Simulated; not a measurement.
Correcting a cheap level on Si-containing radicals

The atomisation energy (no zero-point term) in kJ/mol of 8 Si-containing radicals: x at MP2/def2-SVP, y at CCSD(T)/CBS estimate. Shapes, held fixed at every level: PBE0-D4/def2-TZVP. Flexible molecules stand in one conformer, not always the lowest. Programs: an electronic-structure code.

| molecule | x (kJ/mol) | y (kJ/mol) |
| --- | --- | --- |
| B(CH3)(SiH3) | 2744 | 2882 |
| SiH(CH3)(NH2) | 2836 | ? |
| SiH2(CH3)(SiH2) | 2918 | 3123 |
| Si3H7O (SMILES [SiH3]O[SiH][SiH3]) | 3129 | 3408 |
| CH7SSi2 (SMILES C[SiH2]S[SiH2]) | 3282 | 3530 |
| CH7OSi2 (SMILES O[SiH2]C[SiH2]) | 3458 | 3698 |
| Si(CH3)(NH2)2 | 3581 | 3868 |
| C2H9Si2 (SMILES C[SiH][SiH2]C) | 4139 | 4389 |

Task: Fit y = c + s·x to the known rows and predict y for SiH(CH3)(NH2).

Result: 
1. Means of the 7 rows: x = 3321.57, y = 3556.9.
2. Σ(Δx)² = 1289214, Σ(Δx·Δy) = 1374792, so the slope is 1374792/1289214 = 1.0664.
3. Intercept: 3556.9 − (1.0664) × 3321.57 = 14.8. The largest residual of the fit is 59.
4. SiH(CH3)(NH2): 14.8 + 1.0664 × 2836 = 3039 kJ/mol.

CCSD(T)/CBS estimate gives 3043 kJ/mol, so the prediction is off by -4 kJ/mol, within the largest residual. Uncorrected, MP2/def2-SVP misses SiH(CH3)(NH2) by -207 kJ/mol, and the other rows by 235 on average. The line removes about 95 % of this miss, partly by chance. Left out in turn, the other rows are missed by 51 kJ/mol on average. Open shells run unrestricted. The CBS estimate extrapolates MP2 from def2-TZVPP and def2-QZVPP and adds CCSD(T) − MP2 in the triple-zeta set, cores frozen.

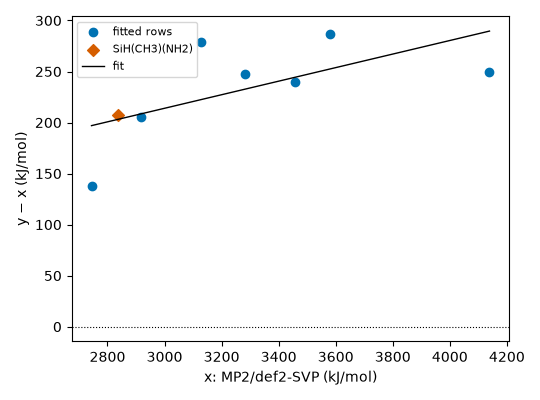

The correction y − x against x, with the fitted line and the withheld molecule.

Cost: 24 timed runs behind this (inputs of 9 to 13 atoms) took 3.1 s to 20 min of wall time each (median 18 s), on 2 to 4 threads of various AMD EPYC and Arm Neoverse processors (where recorded), plus one NVIDIA H100 GPU for 7 of the runs. Some hosts and some GPUs were shared with other jobs. The program was a development build.
